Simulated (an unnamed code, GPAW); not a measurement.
# A Ti chain with a Co atom on top of one atom: transmission at several levels, part 2 of 4

Wanted: the zero-bias transmission of a Ti chain with a Co atom on top of one atom on a ladder of levels, with run times.

GPAW 26.7.0 and the unnamed code; unnamed-code plane waves; Landauer transmission by layers, zero bias (the session's first sound run).

So far: Set-up; Plane-wave reference (LDA).

### 2. Plane-wave reference (LDA) (continued)

The electrostatic potential energy of an electron (with the applied field's), less the Fermi level, planar mean oscillates, so the rows of the table below give means over windows of 2.3 Å about each position, cut where the curve ends. Its maxima inside the range that stand out by 2 % of the span (Å: eV): 2.3: 3.30, 4.6: 3.30, 6.9: 3.30, 9.2: 3.31, 11.5: 3.32, 13.8: 3.39, 16.0: 3.31, 18.5: 3.31, 20.7: 3.39, 23.0: 3.32, 25.3: 3.31, 27.6: 3.30, 29.9: 3.30, 32.2: 3.30. Its first 14 minima: 1.1: 1.99, 3.5: 1.99, 5.8: 2.00, 8.1: 2.00, 10.3: 2.01, 12.7: 2.04, 14.9: 2.10, 17.2: 0.534, 19.6: 2.10, 21.9: 2.04, 24.1: 2.01, 26.4: 2.00, 28.8: 2.00, 31.1: 1.99.

The electrostatic potential energy of an electron (with the applied field's), less the Fermi level, planar mean by z; means over each step:

| z (Å) | electrostatic potential energy of an electron (with the applied field's), less the Fermi level, planar mean (eV) |
| --- | --- |
| 1.15 | 2.64 |
| 3.45 | 2.64 |
| 5.75 | 2.64 |
| 8.05 | 2.64 |
| 10.35 | 2.65 |
| 12.65 | 2.69 |
| 14.95 | 2.73 |
| 17.25 | 1.91 |
| 19.55 | 2.73 |
| 21.85 | 2.69 |
| 24.15 | 2.65 |
| 26.45 | 2.64 |
| 28.75 | 2.64 |
| 31.05 | 2.64 |
| 33.35 | 2.60 |

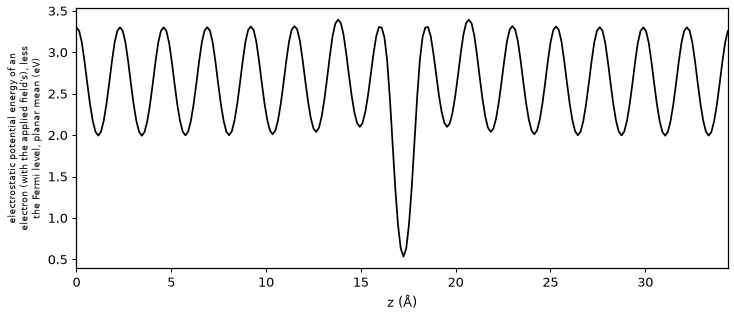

Electrostatic potential energy of an electron (with the applied field's), less the Fermi level, planar mean, plotted against z.

The valence density, planar mean (density) oscillates, so the rows of the table below give means over windows of 2.3 Å about each position, cut where the curve ends. Its first 14 maxima inside the range that stand out by 2 % of the span (Å: e/Å³): 1.1: 0.133, 3.5: 0.133, 5.8: 0.133, 8.1: 0.133, 10.3: 0.133, 12.7: 0.133, 14.9: 0.133, 17.2: 0.418, 19.6: 0.133, 21.9: 0.133, 24.1: 0.133, 26.4: 0.133, 28.8: 0.133, 31.1: 0.133. Its minima: 2.3: 0.0202, 4.6: 0.0202, 6.9: 0.0201, 9.2: 0.0202, 11.5: 0.0200, 13.8: 0.0204, 16.0: 0.0256, 18.5: 0.0256, 20.7: 0.0204, 23.0: 0.0200, 25.3: 0.0202, 27.6: 0.0201, 29.9: 0.0202, 32.2: 0.0202.

Valence density, planar mean against z; means over each step:

```csv
z (Å),density (e/Å³),rho spin (e/Å³)
1.15,0.0644,0.00363
3.45,0.0644,0.00352
5.75,0.0644,0.00374
8.05,0.0644,0.00332
10.35,0.0644,0.00420
12.65,0.0644,0.00258
14.95,0.0655,0.00265
17.25,0.154,0.00530
19.55,0.0655,0.00265
21.85,0.0644,0.00258
24.15,0.0644,0.00420
26.45,0.0644,0.00332
28.75,0.0644,0.00374
31.05,0.0644,0.00352
33.35,0.0673,0.00375
```

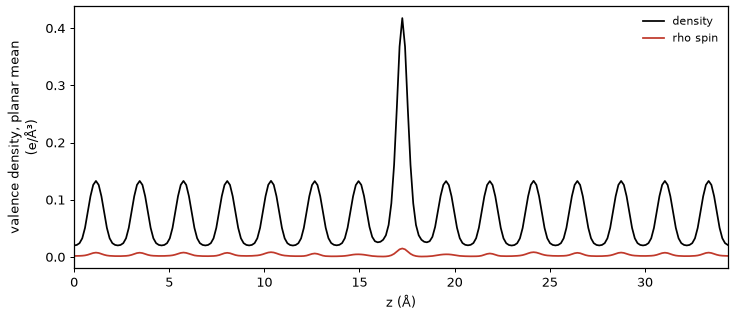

Valence density, planar mean, plotted against z.

Site moment by atom:

| atom | site moment (μB) |
| --- | --- |
| Ti1 | 0.39 |
| Ti2 | 0.37 |
| Ti3 | 0.41 |
| Ti4 | 0.34 |
| Ti5 | 0.46 |
| Ti6 | 0.26 |
| Ti7 | 0.31 |
| Ti8 | -0.14 |
| Co9 | 1.05 |
| Ti10 | 0.31 |
| Ti11 | 0.26 |
| Ti12 | 0.46 |
| Ti13 | 0.34 |
| Ti14 | 0.41 |
| Ti15 | 0.37 |
| Ti16 | 0.39 |

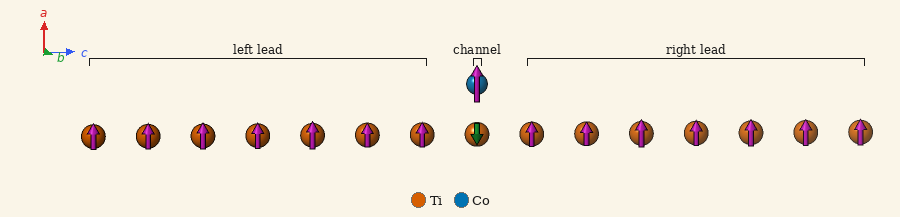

Site moment as arrows, the longest 1.05 μB. Up and down stand for the sign. Arrows give size and sign along the axis of quantisation, drawn up and down the page. Each arrow also spans its atom, so small moments look longer than they are. The two directions have two colours.

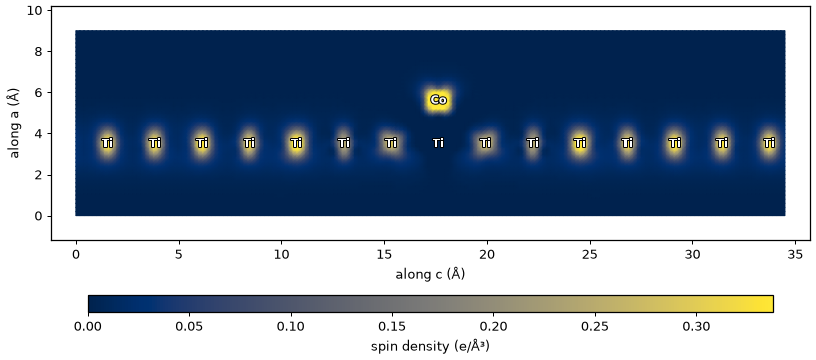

Spin density in the ca plane at fractional y = 0.500, with atoms of Ti and Co within 0.2 Å of it.

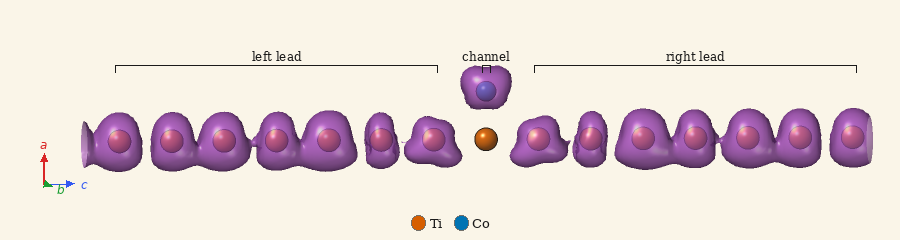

Surface of spin density = 0.018 e/Å³, which holds about 70 % of the integral of its size.

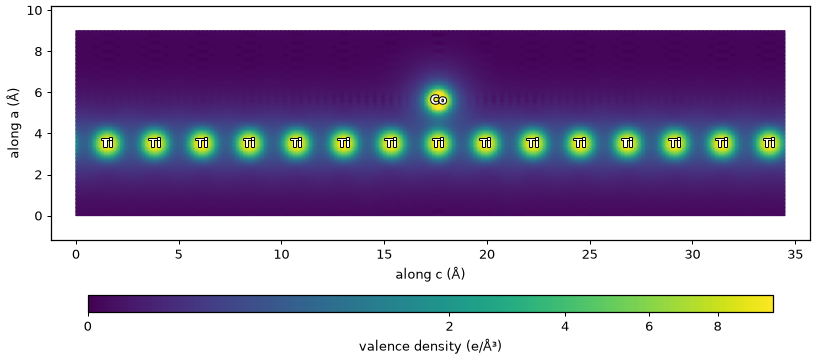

Valence density in the ca plane at fractional y = 0.500, with atoms of Ti and Co within 0.2 Å of it. It is the smooth field of the valence electrons, not physical close to the nuclei. The colour scale is stretched toward low values.

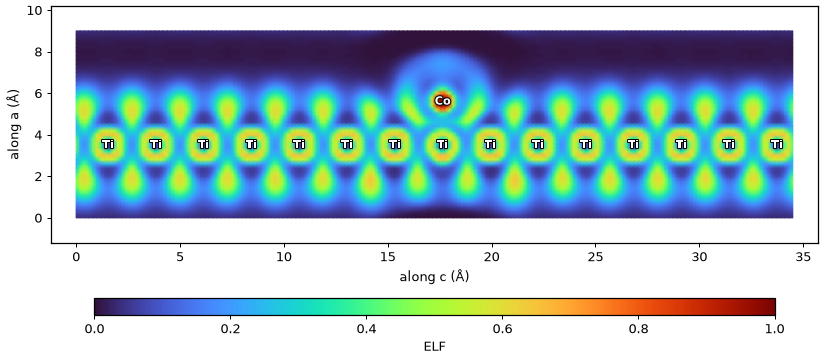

ELF in the ca plane at fractional y = 0.500, with atoms of Ti and Co within 0.2 Å of it. It is the smooth field of the valence electrons, not physical close to the nuclei.

T at the Fermi level is 2.49 of 5 open channels a spin.

### 3. Double-zeta polarised basis

Localised orbitals split the wire into layers that couple to their neighbours alone, which is what the Green's function method needs; double zeta with polarisation is the usual level for numbers.

This step: GPAW LCAO, PAW setups; Landauer transmission from Green's functions with principal layers (ASE), zero bias (GPAW 26.7.0).

run.py

```python
import json
import numpy as np
from ase import Atoms
from ase.transport.calculators import TransportCalculator
from gpaw import GPAW, FermiDirac
from gpaw.lcao.tools import get_lcao_hamiltonian
from scipy.linalg import eigh

# The junction with lead layers at both ends, along the third cell vector
device = Atoms(
    ['Ti', 'Ti', 'Ti', 'Ti', 'Ti', 'Ti', 'Ti', 'Ti', 'Co', 'Ti', 'Ti', 'Ti', 'Ti', 'Ti', 'Ti', 'Ti'],
    positions=[
        [4.50000, 4.50000, 1.15000],
        [4.50000, 4.50000, 3.45000],
        [4.50000, 4.50000, 5.75000],
        [4.50000, 4.50000, 8.05000],
        [4.50000, 4.50000, 10.35000],
        [4.50000, 4.50000, 12.65000],
        [4.50000, 4.50000, 14.95000],
        [4.50000, 4.50000, 17.25000],
        [6.59440, 4.50000, 17.25000],
        [4.50000, 4.50000, 19.55000],
        [4.50000, 4.50000, 21.85000],
        [4.50000, 4.50000, 24.15000],
        [4.50000, 4.50000, 26.45000],
        [4.50000, 4.50000, 28.75000],
        [4.50000, 4.50000, 31.05000],
        [4.50000, 4.50000, 33.35000]],
    cell=[[9.0, 0.0, 0.0], [0.0, 9.0, 0.0], [0.0, 0.0, 34.5]],
    pbc=True,
    magmoms=[0.0, 0.0, 0.0, 0.0, 0.0, 0.0, 0.0, 0.0, 2.0, 0.0, 0.0, 0.0, 0.0, 0.0, 0.0, 0.0])

# One principal layer of the lead: the first 5 atoms of the device
lead = Atoms(
    ['Ti', 'Ti', 'Ti', 'Ti', 'Ti'],
    positions=[
        [4.50000, 4.50000, 1.15000],
        [4.50000, 4.50000, 3.45000],
        [4.50000, 4.50000, 5.75000],
        [4.50000, 4.50000, 8.05000],
        [4.50000, 4.50000, 10.35000]],
    cell=[[9.0, 0.0, 0.0], [0.0, 9.0, 0.0], [0.0, 0.0, 11.5]],
    pbc=True,
    magmoms=[0.0, 0.0, 0.0, 0.0, 0.0])

settings = dict(mode='lcao', basis='dzp', xc='PBE', h=0.18,
                occupations=FermiDirac(0.1), maxiter=250,
                mixer=dict(beta=0.05, nmaxold=8, weight=100.0),
                convergence=dict(density=0.0001))
energies = np.arange(-2, 2 + 1e-9, 0.05)
eta = 0.0001
n1, n2 = 1, 1
# k and -k transmit alike, so half of the mesh across the current serves
mesh = [(i, j) for i in range(n1) for j in range(n2) if (i, j) <= (-i % n1, -j % n2)]
weights = np.array([1 if (i, j) == (-i % n1, -j % n2) else 2 for i, j in mesh]) / (n1 * n2)

# [... helper functions left out ...]
fermi_lead = ground_state(lead, (1, 1, 10), 'lead.txt')
fermi_device = ground_state(device, (1, 1, 3), 'device.txt')
# [... loop over the mesh left out, but for ...]
        # Shift the lead onto the potential of the device's first layer
        shift = ((H[:, 0, 0] - H0[:, 0, 0]) / S0[0, 0]).real.mean()
# [...]
kT = 8.617333e-5 * 300
bias = [0.1, 0.2, 0.5, 1.0, 1.5, 2.0]
# [... integrals and printing left out ...]
```

Started as:

```console
> OMP_NUM_THREADS=1 OPENBLAS_NUM_THREADS=2 python run.py
```

Numbers of over 12 decimals in the logs are rounded to 6 here.

Output:

```text
basis functions: device 450, principal layer 145
Fermi level: lead -2.0137 eV, device -1.9888 eV; lead shifted by 0.0606 eV
largest coupling past the next layer 1.94e-07 eV, largest misfit of the first layer 0.244 eV
  E-E_F (eV)   T up        T down      [channel counts left out]
    -2.000    4.2193e-01  9.6567e-01
    -1.950    4.2100e-01  3.9284e-01
    -1.900    4.2221e-01  5.8272e-02
    -1.850    4.2141e-01  1.5266e-02
    -1.800    4.1552e-01  2.1942e-02
    -1.750    4.0240e-01  6.4426e-02
    -1.700    3.8073e-01  1.7660e-01
    -1.650    3.4981e-01  3.9266e-01
    -1.600    3.0871e-01  6.7771e-01
    -1.550    2.3062e-01  9.0214e-01
    -1.500    2.1346e-01  9.9165e-01
    -1.450    1.4580e-01  9.8901e-01
    -1.400    7.4141e-02  9.5367e-01
    -1.350    9.1607e-03  9.1693e-01
    -1.300    4.4772e-01  8.7435e-01
    -1.250    1.8712e-01  9.9788e-01
[...]
1.650    1.9264e+00  1.9692e+00
     1.700    1.9275e+00  1.9769e+00
     1.750    1.9358e+00  1.9836e+00
     1.800    1.7082e+00  1.9853e+00
     1.850    1.8798e+00  1.9214e+00
     1.900    1.8864e+00  1.6244e+00
     1.950    1.8857e+00  1.9508e+00
     2.000    1.8828e+00  1.9805e+00
conductance at 300 K: 2.1465 G0 a cell; thermopower 3.892 uV/K
current from the zero-bias T(E) at 0.1 V: 16.612 uA
current from the zero-bias T(E) at 0.2 V: 33.324 uA
current from the zero-bias T(E) at 0.5 V: 88.117 uA
current from the zero-bias T(E) at 1.0 V: 199.2 uA
current from the zero-bias T(E) at 1.5 V: 314.72 uA
current from the zero-bias T(E) at 2.0 V: 408.91 uA
```

This step gave:

```
junction conductance per cell                  : 2.146 G₀
largest coupling past the next principal layer : 1.94e-7 eV
largest misfit of the first principal layer    : 0.2443 eV
shift that aligns the lead                     : 0.06063 eV
basis functions of the junction                : 450
basis functions of a principal layer           : 145
transmission, spin up                          : 2.960
transmission, spin down                        : 1.447
```

Each spin. Table of transmission, zone mean by energy, zero at the Fermi level:

```
energy (eV)   T up  T down
    -2.0000  0.422   0.966
    -1.7500  0.402  0.0644
    -1.5000  0.213   0.992
    -1.2500  0.187   0.998
    -1.0000   1.98    1.25
    -0.7500   2.34    2.34
    -0.5000   2.76    2.49
    -0.2500   2.82    2.02
     0.0000   2.96    1.45
     0.2500   3.84    2.05
     0.5000   4.53    2.86
     0.6500   3.72    3.28
     0.7500   3.32    2.90
     1.0000   2.36    3.31
     1.1000   2.76    2.83
     1.2500   2.22    3.61
     1.5000   1.93    1.97
     1.7500   1.94    1.98
     2.0000   1.88    1.98
```

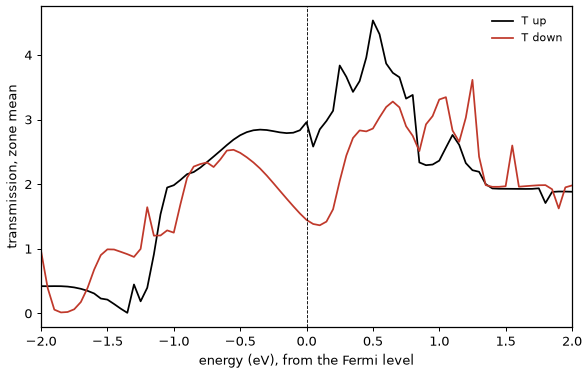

Transmission, zone mean, plotted against energy.

Not self-consistent under bias; the bias window is split evenly. Table of current through one cell, from the zero-bias transmission by bias:

| bias (V) | current through one cell, from the zero-bias transmission (μA) |
| --- | --- |
| 0.100 | 16.6 |
| 0.200 | 33.3 |
| 0.500 | 88.1 |
| 1.000 | 199 |
| 1.500 | 315 |
| 2.000 | 409 |

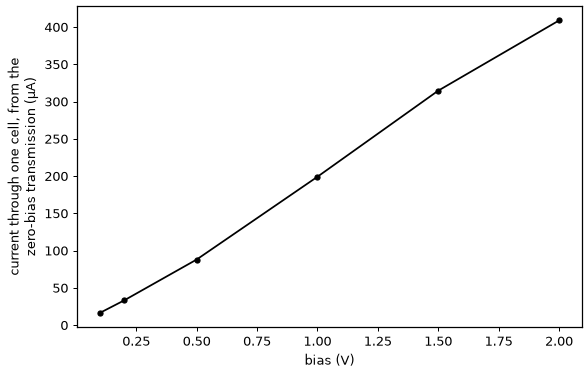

Current through one cell, from the zero-bias transmission against bias.

The transmission of the three most open eigenchannels by energy, zero at the Fermi level:

```csv
energy (eV),channel 1 up,channel 2 up,channel 3 up,channel 1 down,channel 2 down,channel 3 down
-2.000,0.422,2.6e-8,1.3e-12,0.966,3.5e-8,2.9e-12
-1.500,0.213,2.4e-8,0,0.992,3.6e-8,2.2e-12
-1.000,0.992,0.899,0.0932,0.936,0.278,0.0357
-0.500,0.997,0.989,0.768,0.992,0.986,0.405
0.000,0.983,0.744,0.714,0.998,0.361,0.0744
0.500,0.996,0.989,0.883,0.985,0.885,0.612
1.000,0.986,0.921,0.269,0.996,0.975,0.794
1.500,0.988,0.940,3.2e-5,0.996,0.969,0.00247
2.000,0.965,0.918,1.4e-8,0.993,0.988,2.6e-8
```

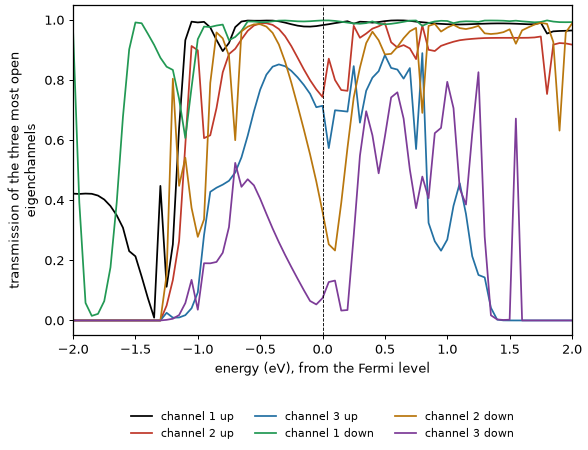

Transmission of the three most open eigenchannels, plotted against energy.

Site moment by atom:

```
atom  site moment (μB)
 Ti1             -0.27
 Ti2             -0.30
 Ti3             -0.06
 Ti4              0.03
 Ti5              0.37
 Ti6              0.09
 Ti7              0.30
 Ti8             -0.21
 Co9              1.47
Ti10              0.30
Ti11              0.09
Ti12              0.37
Ti13              0.03
Ti14             -0.06
Ti15             -0.30
Ti16             -0.27
```

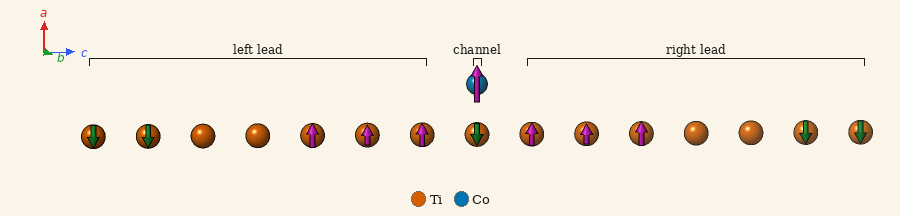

Site moment as arrows, the longest 1.47 μB. Up and down stand for the sign. Arrows give size and sign along the axis of quantisation, drawn up and down the page. Each arrow also spans its atom, so small moments look longer than they are. The two directions have two colours.

At the Fermi level T is 2.20 against 2.49 in plane waves, which used another functional. Couplings past the next layer reach 1.9e-7 eV, small enough to drop; the matrix elements of the cell's first layer differ from the bulk lead's by up to 0.24 eV. That layer keeps its own values in the calculation, and only beyond it is the lead taken as perfect. The Fermi levels of lead and junction count from different zeros of potential, one for each periodic cell; with both set to zero, the small remaining shift is what aligns them. By hand: G = 2.146 × 77.48 μS = 166 μS, a resistance of 6.01 kΩ; at 0.1 V a linear junction would pass 16.6 μA, and the integral over the bias window gives 16.6 μA.

### 4. Single-zeta polarised basis

One radial function a shell plus polarisation makes the matrices smaller; the question is what that costs.

Edit run.py of step 3 so:

```diff
@@ -45,3 +45,3 @@
 
-settings = dict(mode='lcao', basis='dzp', xc='PBE', h=0.18,
+settings = dict(mode='lcao', basis='szp(dzp)', xc='PBE', h=0.18,
                 occupations=FermiDirac(0.1), maxiter=250,
```

Output:

```text
gpaw.KohnShamConvergenceError
```

No converged result was reached; the numbers in the log don't describe the system.

(Continued in part 3 of 4.)

[Logs are printed without paths, hosts, clocks, repeated set-up lines and the standing remarks that a program may print on its own settings, such as how far it seeks lower states.]

[Hosts, paths, dates, database ids (printed as entryN), source tags and the programs' standing remarks are cut or masked in the printed files.]
